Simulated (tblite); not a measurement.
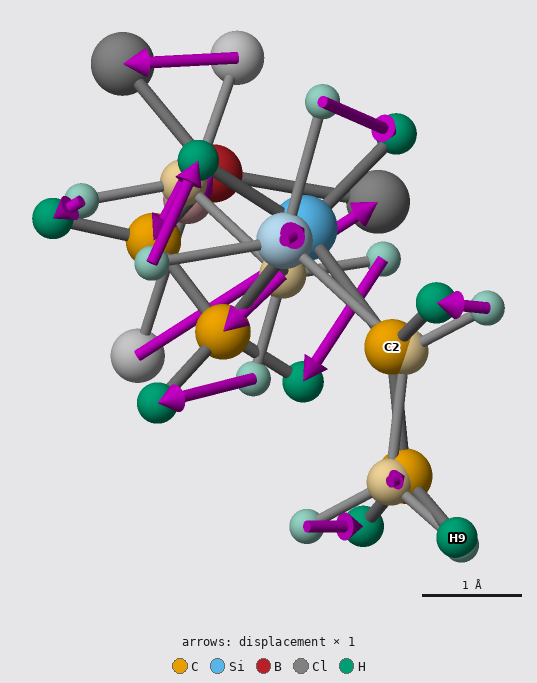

A relaxation of C4H8BCl2Si (multiplicity 2). The starting structure is drawn faded, the final one solid; purple arrows show the displacements, at their true length. The two geometries are superimposed by the best rigid fit.

The picture is a ball-and-stick view, seen from a free direction.

Method: GFN2-xTB geometry optimisation, gas phase in tblite. 

**What did the optimiser do to the structure, and how much energy did it gain?**

A Cl atom moves most after the best rigid fit: 2.96 Å. By element the largest moves are Cl 2.96 Å, H 1.49 Å, C 0.84 Å, B 0.48 Å, Si 0.41 Å. Some distances before and after: B–C 1.601 → 1.494 Å, B–Cl 1.841 → 1.750 Å, C–C 1.532 → 1.453 Å, C–Si 1.886 → 1.947 Å. Among the angles between lasting bonds that change: C–C–B 110.9° → 124.6°, B–C–H 109.3° → 119.9°, C–C–Si 121.5° → 126.7°. Among other motions, groups turn about C–Si by about 65°. After 166 geometry steps the energy has fallen by 156.1 kJ/mol. The run took 1.7 s on 1 thread of Arm Neoverse V1, with other jobs on the host.
